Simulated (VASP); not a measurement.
# VCl2O: convergence with the k-mesh

A convergence test on VCl2O: the k-mesh. The atoms are off their equilibrium sites, so that forces can be compared too. The series runs use PBEsol. The k-mesh tried: 2 2 3; 3 3 4; 3 4 5; 4 5 6; 6 6 8; 8 8 10; 9 10 13; 12 12 16. Left out of this account: 6 further runs (self-consistent run: a spoilt try; self-consistent run: it shows nothing beyond the runs told). The atoms of the start are displaced at random from the sites of a Immm cell.

Main program and level: VASP 6.6.1; PBEsol, spin-polarised from a ferromagnetic start (one magnetic atom a cell); plane waves and PAW (V_sv, Cl, O).

**1. Set-up**

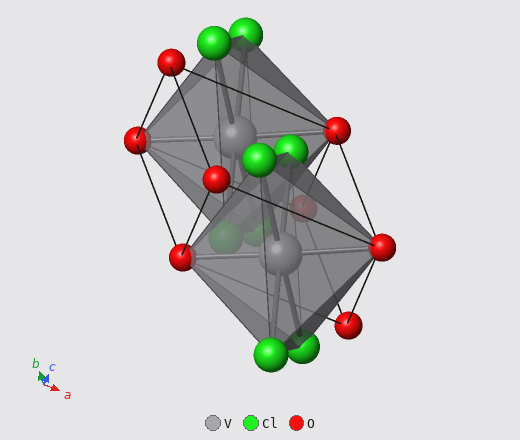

The starting structure, seen slightly off an axis (vanadium grey, chlorine green, oxygen red). Bonds to atoms that aren't drawn are left out. Some periodic images of atoms are drawn too.

As a file:

```xyz
4
Lattice="-1.7589 1.8211 6.5445 1.7589 -1.8211 6.5445 1.7589 1.8211 -6.5445" Properties=species:S:1:pos:R:3 pbc="T T T"
V    -0.0231    1.8189    0.0209
Cl   -0.0501    0.0139    8.2311
Cl    0.0290    0.0137    4.8366
O     0.0037    0.0445   -0.0180
```

**2. K-mesh: 2 2 3**

The sum over the zone converges with the mesh, fast for insulators and slowly for metals. PBEsol restores the gradient expansion of exchange and is tuned for the cells of solids.

The input, INCAR:

```
SYSTEM = VCl2O
PREC = Accurate
ENCUT = 520
EDIFF = 1E-06
NELM = 100
ISMEAR = -1
SIGMA = 0.05
LREAL = .FALSE.
ALGO = Normal
GGA = PS
NBANDS = 26
ISPIN = 2
MAGMOM = 2 0 0 0
LASPH = .TRUE.
LMAXMIX = 4
LORBIT = 11
LWAVE = .FALSE.
LCHARG = .FALSE.
NCORE = 4
ISIF = 2
```

The input, POSCAR:

```
VCl2O
1.0
   -1.7589440000      1.8210800000      6.5445490000
    1.7589440000     -1.8210800000      6.5445490000
    1.7589440000      1.8210800000     -6.5445490000
V Cl O
1 2 1
Direct
    0.5009970000     -0.0049720000      0.4928330000
    0.6326730000      0.6146110000     -0.0104180000
    0.3732800000      0.3777580000      0.0120060000
    0.0108550000     -0.0003090000      0.0132920000
```

The input, KPOINTS:

```
Automatic mesh
0
Gamma
2 2 3
0 0 0
```

The projector-augmented-wave data sets are V_sv, Cl and O (PBE family, release 64).

On the command line:

```sh
$ mpirun -np 4 vasp_std
```

Output:

```text
[banner, memory and clock lines left out]
running    4 mpi-ranks, on    1 nodes
 distrk:  each k-point on    4 cores,    1 groups
 distr:  one band on    4 cores,    1 groups

 POSCAR found type information on POSCAR V ClO
 POSCAR found :  3 types and       4 ions
|                                                                             |
|               ----> ADVICE to this user running VASP <----                  |
|                                                                             |
|     You enforced a specific xc type in the INCAR file but a different       |
|     [... a line on the potential file left out ...]
|     I HOPE YOU KNOW WHAT YOU ARE DOING!                                     |
|                                                                             |

 LDA part: xc-table for (Slater+PW92), standard interpolation
|                                                                             |
|           W    W    AA    RRRRR   N    N  II  N    N   GGGG   !!!           |
|           W    W   A  A   R    R  NN   N  II  NN   N  G    G  !!!           |
|           W    W  A    A  R    R  N N  N  II  N N  N  G       !!!           |
|           W WW W  AAAAAA  RRRRR   N  N N  II  N  N N  G  GGG   !            |
|           WW  WW  A    A  R   R   N   NN  II  N   NN  G    G                |
|           W    W  A    A  R    R  N    N  II  N    N   GGGG   !!!           |
|                                                                             |
|     Your reciprocal lattice and k-lattice belong to different lattice       |
|     classes:                                                                |
|                                                                             |
|        The reciprocal lattice is face-centered orthorhombic,                |
|        whereas your k-lattice is triclinic.                                 |
|                                                                             |
|     Results are often still useful ...                                      |
|                                                                             |

 POSCAR, INCAR and KPOINTS ok, starting setup
 FFT: planning ... GRIDC
 FFT: planning ... GRID_SOFT
 FFT: planning ... GRID
 WAVECAR not read
 entering main loop
       N       E                     dE             d eps       ncg     rms          rms(c)
DAV:   1     0.285059353701E+03    0.28506E+03   -0.17228E+04   912   0.117E+03
DAV:   2    -0.109763318016E+02   -0.29604E+03   -0.27884E+03   960   0.322E+02
DAV:   3    -0.313078528589E+02   -0.20332E+02   -0.20098E+02  1030   0.870E+01
DAV:   4    -0.315856778547E+02   -0.27782E+00   -0.27739E+00  1004   0.106E+01
DAV:   5    -0.315900699588E+02   -0.43921E-02   -0.43912E-02  1030   0.141E+00    0.293E+01
DAV:   6    -0.288396531545E+02    0.27504E+01   -0.28122E+01   998   0.527E+01    0.254E+01
DAV:   7    -0.271820812549E+02    0.16576E+01   -0.31459E+01   966   0.615E+01    0.148E+01
DAV:   8    -0.254682729801E+02    0.17138E+01   -0.24574E+00   910   0.143E+01    0.605E+00
DAV:   9    -0.251249955043E+02    0.34328E+00   -0.44201E-01  1140   0.678E+00    0.145E+00
DAV:  10    -0.251281698408E+02   -0.31743E-02   -0.57375E-02   964   0.176E+00    0.868E-01
DAV:  11    -0.251287416754E+02   -0.57183E-03   -0.11231E-02  1022   0.892E-01    0.626E-01
DAV:  12    -0.251252491283E+02    0.34925E-02   -0.56605E-03  1004   0.102E+00    0.139E-01
DAV:  13    -0.251253482722E+02   -0.99144E-04   -0.39015E-04   898   0.159E-01    0.702E-02
DAV:  14    -0.251253798731E+02   -0.31601E-04   -0.81390E-05   964   0.605E-02    0.425E-02
DAV:  15    -0.251253862316E+02   -0.63585E-05   -0.27480E-05   922   0.374E-02    0.176E-02
DAV:  16    -0.251253903202E+02   -0.40886E-05   -0.41496E-06   928   0.142E-02    0.106E-02
DAV:  17    -0.251253936368E+02   -0.33166E-05   -0.37100E-06   788   0.153E-02    0.645E-03
DAV:  18    -0.251253938353E+02   -0.19854E-06   -0.53315E-07   738   0.649E-03
   1 F= -.25125394E+02 E0= -.25116766E+02  d E =-.172550E-01  mag=     1.0000
```

It took 37 s on 4 MPI ranks of Intel Xeon Platinum 8259CL at 2.50GHz (Skylake/Cascade Lake), shared host; peak memory 0.87 GiB; 2.4 min of CPU time.

Lines that name or quote the potential files are left out of all logs, and their timing lines are given in words.

OUTCAR, selected parts (step 2):

```text
ion  position               nearest neighbor table
   1  0.501  0.995  0.493-   4 1.77   4 1.87   2 2.40   3 2.43   2 2.44   3 2.50
   2  0.633  0.615  0.990-   1 2.40   1 2.44
   3  0.373  0.378  0.012-   1 2.43   1 2.50
   4  0.011  1.000  0.013-   1 1.77   1 1.87

  LATTYP: Found a body centered orthorhombic cell.
 ALAT       =     3.5178880000
 B/A-ratio  =     1.0353257409
 C/A-ratio  =     3.7207261857

 Subroutine GETGRP returns: Found  1 space group operations
 (whereof  1 operations were pure point group operations)

The static configuration has the point symmetry C_1 .

 Found      8 irreducible k-points:

   k-points           NKPTS =      8   k-points in BZ     NKDIM =      8   number of bands    NBANDS=     26

   dimension x,y,z NGX =    54 NGY =   54 NGZ =   54
   dimension x,y,z NGXF=   108 NGYF=  108 NGZF=  108

   ENCUT  =  520.0 eV  38.22 Ry    6.18 a.u.  13.05 13.05 13.05*2*pi/ulx,y,z

   NELECT =      33.0000    total number of electrons

 k-points in reciprocal lattice and weights: Automatic mesh
   0.00000000  0.00000000  0.00000000       0.083
   0.50000000  0.00000000  0.00000000       0.083
  -0.00000000  0.50000000 -0.00000000       0.083
   0.50000000  0.50000000  0.00000000       0.083
   0.00000000  0.00000000  0.33333333       0.167
   0.50000000  0.00000000  0.33333333       0.167
   0.00000000  0.50000000  0.33333333       0.167
   0.50000000  0.50000000  0.33333333       0.167

 average (electrostatic) potential at core
       1 -79.6682       2 -93.7940       3 -93.5722       4 -73.7366

 E-fermi :   1.5133

 spin component 1
 k-point     1 :       0.0000    0.0000    0.0000
  band No.  band energies     occupation
    ...
     14      -0.0249      1.00000
     15       0.1725      1.00000
     16       0.3394      1.00000
     17       0.8159      1.00000
     18       1.3519      0.96190
     19       1.9629      0.00012
     20       3.3267      0.00000
     21       3.5199      0.00000
     22       7.5206      0.00000
     23       9.2709      0.00000
    ...

 k-point     2 :       0.5000    0.0000    0.0000
  band No.  band energies     occupation
    ...
     13      -1.5643      1.00000
     14      -0.6616      1.00000
     15      -0.5212      1.00000
     16      -0.1300      1.00000
     17       0.9363      0.99999
     18       3.4722      0.00000
     19       3.6814      0.00000
     20       3.7264      0.00000
     21       5.5570      0.00000
     22       8.9926      0.00000
    ...

 k-point     3 :      -0.0000    0.5000   -0.0000
  band No.  band energies     occupation
    ...
     14      -0.2960      1.00000
     15      -0.1024      1.00000
     16       0.2375      1.00000
     17       1.2100      0.99769
     18       1.4389      0.81589
     19       1.9171      0.00031
     20       3.4905      0.00000
     21       3.5642      0.00000
     22       9.5443      0.00000
     23       9.6132      0.00000
    ...

 k-point     4 :       0.5000    0.5000    0.0000
  band No.  band energies     occupation
    ...
     13      -1.7905      1.00000
     14      -1.5342      1.00000
     15      -0.9985      1.00000
     16      -0.0773      1.00000
     17       1.4861      0.63290
     18       3.5794      0.00000
     19       3.6166      0.00000
     20       3.6951      0.00000
     21       5.4900      0.00000
     22       8.7467      0.00000
    ...

 k-point     5 :       0.0000    0.0000    0.3333
  band No.  band energies     occupation
    ...
     13      -2.0300      1.00000
     14      -1.1357      1.00000
     15      -0.4524      1.00000
     16      -0.0430      1.00000
     17       1.4780      0.66966
     18       3.1335      0.00000
     19       3.2094      0.00000
     20       3.4349      0.00000
     21       5.4070      0.00000
     22       9.1956      0.00000
    ...

 k-point     6 :       0.5000    0.0000    0.3333
  band No.  band energies     occupation
    ...
     13      -1.4700      1.00000
     14      -0.8873      1.00000
     15       0.0520      1.00000
     16       0.2274      1.00000
     17       1.4824      0.64990
     18       2.1153      0.00001
     19       2.1753      0.00000
     20       3.3013      0.00000
     21       4.4028      0.00000
     22       9.5257      0.00000
    ...

  Total       -3.0508797     -3.5349351     -2.6372305      0.0527627      0.0217188      0.5692760
  in kB      -58.2927988    -67.5415895    -50.3892534      1.0081298      0.4149783     10.8770892
  external PRESSURE =     -58.7412139 kB  Pullay stress =       0.0000000 kB

  energy-cutoff  :      520.00
  volume of cell :       83.85
      direct lattice vectors                 reciprocal lattice vectors
    -1.758944000  1.821080000  6.544549000     0.000000000  0.274562348  0.076399459
     1.758944000 -1.821080000  6.544549000     0.284261466  0.000000000  0.076399459
     1.758944000  1.821080000 -6.544549000     0.284261466  0.274562348  0.000000000

 POSITION                                       TOTAL-FORCE (eV/Angst)
 -----------------------------------------------------------------------------------
      1.73584     -0.00218      6.56544         0.077645     -0.365433     -0.473346
      1.70885      1.83500      1.68654         0.180625      0.125375     -0.636062
      0.02899      0.01371      4.83663        -0.119655      0.098241      0.903287
      1.76269     -1.77654      6.52658        -0.138614      0.141818      0.206121
 -----------------------------------------------------------------------------------
    total drift:                                0.000049     -0.000015     -0.000710

  FREE ENERGIE OF THE ION-ELECTRON SYSTEM (eV)
  ---------------------------------------------------
  free  energy   TOTEN  =       -25.1253938353 eV

  energy  without entropy=      -25.1081388124  energy(sigma->0) =      -25.11676632

 total charge
# of ion       s       p       d       tot
------------------------------------------
    1        2.250   6.275   2.887  11.412
    2        1.594   3.470   0.000   5.063
    3        1.594   3.461   0.000   5.055
    4        1.582   3.396   0.000   4.978
--------------------------------------------------
tot          7.019  16.602   2.887  26.508

 magnetization (x)
# of ion       s       p       d       tot
------------------------------------------
    1        0.013   0.010   1.061   1.084
    2       -0.001  -0.023   0.000  -0.024
    3       -0.000  -0.024   0.000  -0.025
    4       -0.003  -0.113   0.000  -0.116
--------------------------------------------------
tot          0.009  -0.150   1.061   0.919

[... 6 further parts left out ...]
```

The cell holds one magnetic atom, so no antiferromagnetic order fits into it. The PAW data sets were made with PBE, which is usual practice but a small mismatch for other functionals. Oxides and halides of V are often magnetic insulators, and a metal at this level, without U or exact exchange, may be an artefact.

Numbers from this step:

```yaml
scf_cycles: 18
electrons: 33
bands: 26
irreducible_k_points: 8
symmetry_operations: 1
free_energy_toten: -25.13 eV
energy_at_zero_smearing: -25.12 eV
fermi_energy: 1.513 eV
pressure: -5.874 GPa
moment_of_the_cell_from_the_last_line_of_the_log: 1 μB
metallic: yes
```

Spin moment in the PAW sphere by atom:

| atom | spin moment in the PAW sphere (μB) |
| --- | --- |
| V1 | 1.08 |
| Cl2 | -0.02 |
| Cl3 | -0.03 |
| O4 | -0.12 |

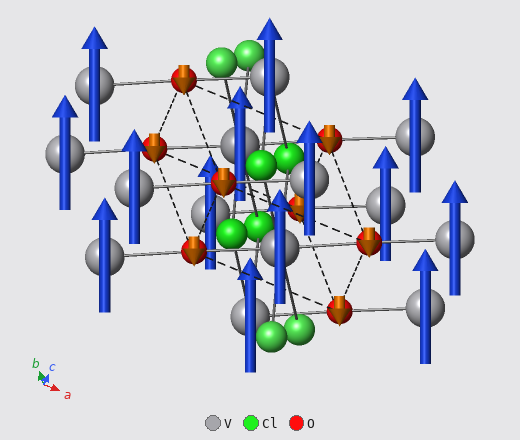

Spin moment in the PAW sphere as arrows, the longest 1.08 μB. Up and down stand for the sign. Arrows give size and sign along the axis of quantisation, drawn up and down the page. Each arrow also spans its atom, so small moments look longer than they are. The two directions have two colours. Some periodic images of atoms are drawn too.

The series starts at -6.2792 eV an atom and -5.87 GPa, after 18 cycles in 37 s.

**3. K-mesh: 3 3 4**

INCAR, as its differences from that of step 2:

```diff
@@ -18,3 +18,3 @@
 LCHARG = .FALSE.
-NCORE = 4
+KPAR = 4
 ISIF = 2
```

POSCAR is that of step 2.

The input, KPOINTS:

```
Automatic mesh
0
Gamma
3 3 4
0 0 0
```

On the command line:

```sh
$ mpirun -np 4 vasp_std
```

Output:

```text
[banner, memory and clock lines left out]
running    4 mpi-ranks, on    1 nodes
[...]
[... a notice as in an earlier step ...]

 LDA part: xc-table for (Slater+PW92), standard interpolation
 [... a notice as in an earlier step ...]

 POSCAR, INCAR and KPOINTS ok, starting setup
[...]
entering main loop
       N       E                     dE             d eps       ncg     rms          rms(c)
DAV:   1     0.284542089418E+03    0.28454E+03   -0.17145E+04  2144   0.116E+03
DAV:   2    -0.118694935054E+02   -0.29641E+03   -0.28089E+03  2348   0.322E+02
DAV:   3    -0.313491696162E+02   -0.19480E+02   -0.19284E+02  2510   0.848E+01
DAV:   4    -0.316017314654E+02   -0.25256E+00   -0.25233E+00  2368   0.103E+01
[...]
DAV:  16    -0.251269306714E+02   -0.59447E-05   -0.48195E-06  2074   0.157E-02    0.153E-02
DAV:  17    -0.251269356503E+02   -0.49790E-05   -0.73941E-06  2028   0.190E-02    0.616E-03
DAV:  18    -0.251269365033E+02   -0.85296E-06   -0.93203E-07  1798   0.878E-03
   1 F= -.25126937E+02 E0= -.25117857E+02  d E =-.181594E-01  mag=     1.0000
```

Wall time 1.7 min (4 MPI ranks); peak memory 2.3 GiB.

From OUTCAR (step 3):

```text
  Total       -2.9752869     -3.4796450     -2.7141207      0.0107435     -0.0157213      0.5106337
  in kB      -56.8484564    -66.4851685    -51.8583851      0.2052750     -0.3003847      9.7566183
  external PRESSURE =     -58.3973366 kB  Pullay stress =       0.0000000 kB

 POSITION                                       TOTAL-FORCE (eV/Angst)
 -----------------------------------------------------------------------------------
      1.73584     -0.00218      6.56544         0.041130     -0.459494     -0.448113
      1.70885      1.83500      1.68654         0.181190      0.121164     -0.632351
      0.02899      0.01371      4.83663        -0.120212      0.123724      0.893173
      1.76269     -1.77654      6.52658        -0.102109      0.214607      0.187292
 -----------------------------------------------------------------------------------
    total drift:                                0.000019      0.000004     -0.000702

  FREE ENERGIE OF THE ION-ELECTRON SYSTEM (eV)
  ---------------------------------------------------
  free  energy   TOTEN  =       -25.1269365033 eV

  energy  without entropy=      -25.1087770629  energy(sigma->0) =      -25.11785678

 magnetization (x)
# of ion       s       p       d       tot
------------------------------------------
    1        0.013   0.010   1.046   1.069
    2       -0.000  -0.021   0.000  -0.021
    3       -0.000  -0.021   0.000  -0.021
    4       -0.003  -0.105   0.000  -0.108
--------------------------------------------------
tot          0.009  -0.137   1.046   0.919

[... 1 part as in an earlier step ...]

[... 2 further parts left out ...]
[key lines of the parts left out:]
E-fermi :   1.5526
```

Against the run before the energy moves by -0.27 meV an atom and the pressure by +0.03 GPa, after 18 cycles in 1.7 min.

**4. K-mesh: 3 4 5**

INCAR is that of step 3.

POSCAR is that of step 3.

The input, KPOINTS:

```
Automatic mesh
0
Gamma
3 4 5
0 0 0
```

On the command line:

```sh
$ mpirun -np 4 vasp_std
```

Output:

```text
[... set-up lines as in an earlier step ...]
 entering main loop
       N       E                     dE             d eps       ncg     rms          rms(c)
DAV:   1     0.286874298176E+03    0.28687E+03   -0.17138E+04  3512   0.117E+03
DAV:   2    -0.110455714274E+02   -0.29792E+03   -0.28142E+03  3714   0.323E+02
DAV:   3    -0.313264996529E+02   -0.20281E+02   -0.20052E+02  4028   0.865E+01
DAV:   4    -0.316023664917E+02   -0.27587E+00   -0.27557E+00  3872   0.106E+01
[...]
DAV:  16    -0.251280221314E+02   -0.42148E-05   -0.58189E-06  3366   0.180E-02    0.136E-02
DAV:  17    -0.251280265894E+02   -0.44580E-05   -0.79029E-06  3328   0.217E-02    0.580E-03
DAV:  18    -0.251280271784E+02   -0.58900E-06   -0.50781E-07  3012   0.599E-03
   1 F= -.25128027E+02 E0= -.25119210E+02  d E =-.176343E-01  mag=     1.0001
```

It took 2.5 min on 4 MPI ranks; peak memory 2.4 GiB.

Parts of OUTCAR (step 4):

```text
  Total       -2.9646939     -3.4790956     -2.7181353      0.0134436     -0.0196434      0.5122991
  in kB      -56.6460581    -66.4746711    -51.9350923      0.2568647     -0.3753243      9.7884388
  external PRESSURE =     -58.3519405 kB  Pullay stress =       0.0000000 kB

 POSITION                                       TOTAL-FORCE (eV/Angst)
 -----------------------------------------------------------------------------------
      1.73584     -0.00218      6.56544         0.038221     -0.470277     -0.442737
      1.70885      1.83500      1.68654         0.183062      0.122280     -0.634903
      0.02899      0.01371      4.83663        -0.122191      0.126488      0.894524
      1.76269     -1.77654      6.52658        -0.099093      0.221509      0.183116
 -----------------------------------------------------------------------------------
    total drift:                               -0.000009      0.000002     -0.000620

  FREE ENERGIE OF THE ION-ELECTRON SYSTEM (eV)
  ---------------------------------------------------
  free  energy   TOTEN  =       -25.1280271784 eV

  energy  without entropy=      -25.1103928759  energy(sigma->0) =      -25.11921003

 magnetization (x)
# of ion       s       p       d       tot
------------------------------------------
    1        0.013   0.010   1.048   1.071
    2       -0.000  -0.022   0.000  -0.022
    3       -0.000  -0.022   0.000  -0.022
    4       -0.003  -0.105   0.000  -0.108
--------------------------------------------------
tot          0.009  -0.139   1.048   0.919

[... 1 part as in an earlier step ...]

[... 2 further parts left out ...]
[key lines of the parts left out:]
E-fermi :   1.5639
```

Against the run before the energy moves by -0.34 meV an atom while the pressure stays within 0.01 GPa, after 18 cycles in 2.5 min.

(Part 1 of 2 ends here.)

[Lines on the potential files, build, host, timing and source positions are cut from VASP's logs without a mark.]

[Logs are printed without paths, hosts, clocks, repeated set-up lines and the standing remarks that a program may print on its own settings, such as how far it seeks lower states.]

[Hosts, paths, dates, database ids (printed as entryN), source tags and the programs' standing remarks are cut or masked in the printed files.]

[A measured line is paired with the nearest computed mode of its activity, which favours agreement.]

[In band tables of VASP the shares of atoms and orbitals are scaled to a sum of 1 inside the atoms' spheres.]
